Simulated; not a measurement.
BH3OCl: several calculations on one system

Part 1: Relaxation

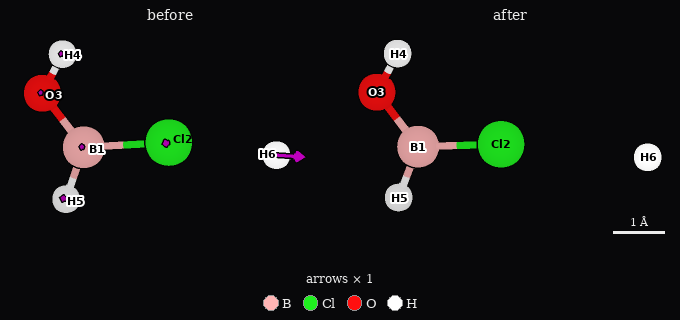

The structure of BH3OCl (multiplicity 2) before (left) and after (right) a relaxation, at one scale. The purple arrows give the displacements, at their true length.

The picture is a ball-and-stick view, seen at a tilt.

The run was meant to prepare an end point of a later path (reaction) calculation, from a guessed geometry; whether the relaxed structure still is that end point isn't judged here.

All numbers below come from UKS PBE0-D4/6-31G*. (collinear spin; force threshold 0.03 eV/Å; at most 50 steps)

**Summarise the run.**

Over 7 accepted moves (8 points after the start) the energy falls by 1.78 kcal/mol. The largest force component goes from 1.1 to 0.0061 eV/Å. The line search rejected the trial step at point 4 of the run, counted from 0. The largest move after the best rigid fit is that of H6, 0.71 Å. By element the largest moves are H 0.71 Å, Cl 0.19 Å, B 0.13 Å, O 0.12 Å. Some distances before and after: B1–Cl2 1.827 → 1.773 Å, B1–O3 1.336 → 1.341 Å.

Limits of the set-up: the start holds two separate molecules, 2.6 Å apart at their closest, whose relative position is a soft coordinate.

Part 2: Relaxation

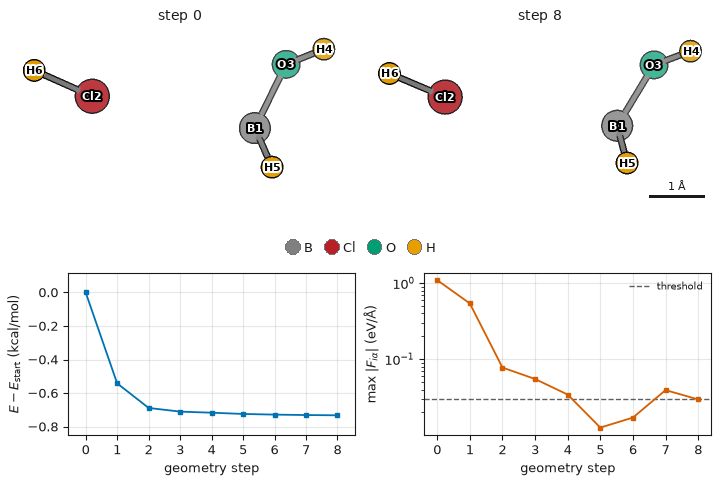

First and last geometry of a relaxation of BH₃OCl (multiplicity 2), with the history of the run. A ball-and-stick model, seen at a tilt.

The run was meant to prepare an end point of a later path (reaction) calculation, from a guessed geometry; whether the relaxed structure still is that end point isn't judged here.

Method: UKS PBE0-D4/6-31G* in the program. (collinear spin; force threshold 0.03 eV/Å; at most 50 steps)

> Did the run converge, and what did it change?

It converged. O3 moves most after the best rigid fit: 0.15 Å. Largest moves by element: O 0.15 Å, Cl 0.13 Å, H 0.13 Å, B 0.07 Å. Some distances before and after: Cl2–H6 1.331 → 1.287 Å. The energy falls by 0.73 kcal/mol in 8 geometry steps. Largest force component: 1.1 eV/Å at the start, 0.03 eV/Å at the end.

Limits of the set-up: the start holds two separate molecules, 3.1 Å apart at their closest, whose relative position is a soft coordinate.

Part 3: Path

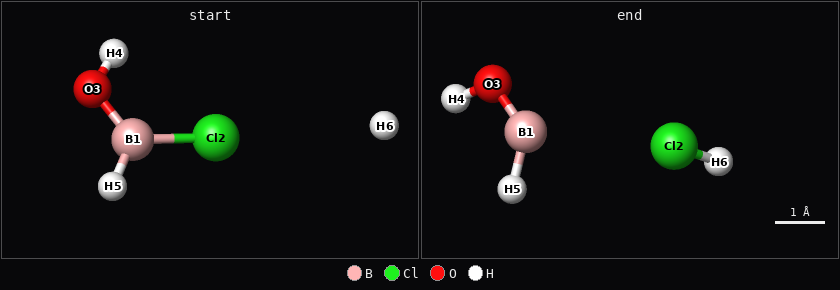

The two relaxed end points of a path for BH3OCl (multiplicity 2), made up at the start of BH₂OCl and H. The picture is a ball-and-stick view, seen at a tilt.

The calculation used UKS PBE0-D4/6-31G*.

Set-up: 7 movable images; climbing image; force threshold 0.05 eV/Å; iteration limit 60.

Start:
```xyz
6

B    -0.0741   -0.0793   -0.2898
Cl   -0.0367   -0.2713    1.4723
O     1.0083   -0.3353   -1.0394
H     1.7708   -0.6233   -0.5170
H    -1.0790    0.2836   -0.8133
H     0.1222    0.0736    4.9173
```

End:
```xyz
6

B     0.1393    0.2711   -0.3887
Cl   -0.0593    0.3520    2.8335
O     1.3367   -0.1244   -0.8275
H     1.3278   -0.9610   -1.3188
H    -0.8985   -0.3202   -0.5758
H    -0.1344   -0.1695    4.0074
```

Q: What barrier does the band find between them, and by what path?

A: The energy climbs by 1.41 eV to image 6 and then falls by 0.22 eV, so the end point sits at +1.19 eV. Breaking: B1–Cl2 (1.77 → 2.16 at the top → 3.23 Å). Forming: Cl2–H6 (3.47 → 1.40 at the top → 1.29 Å). The band converged in 35 iterations. The largest component of the band force went from 8.2 to 0.013 eV/Å. The climbing image converged on the top of the path. Its vibrational analysis gives one imaginary mode (413i cm⁻¹), as a transition state must have.

Energies of the converged images:

```tsv
image	path (Å)	E (eV)
0	0.00	0.000
1	1.17	0.001
2	2.35	0.060
3	3.52	0.056
4	4.70	0.056
5	5.87	0.066
6	7.05	1.407
7	7.65	1.211
8	8.26	1.185
```

The geometry at the top of the path:

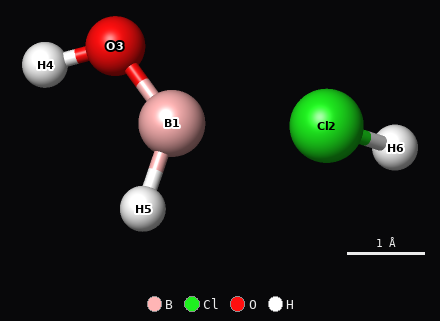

Limits of the set-up: the start holds two separate molecules, 3.5 Å apart at their closest, whose relative position is a soft coordinate.

The run took 4.4 min on 2 threads of Arm Neoverse V2 (shared host), peak memory 0.13 GiB.
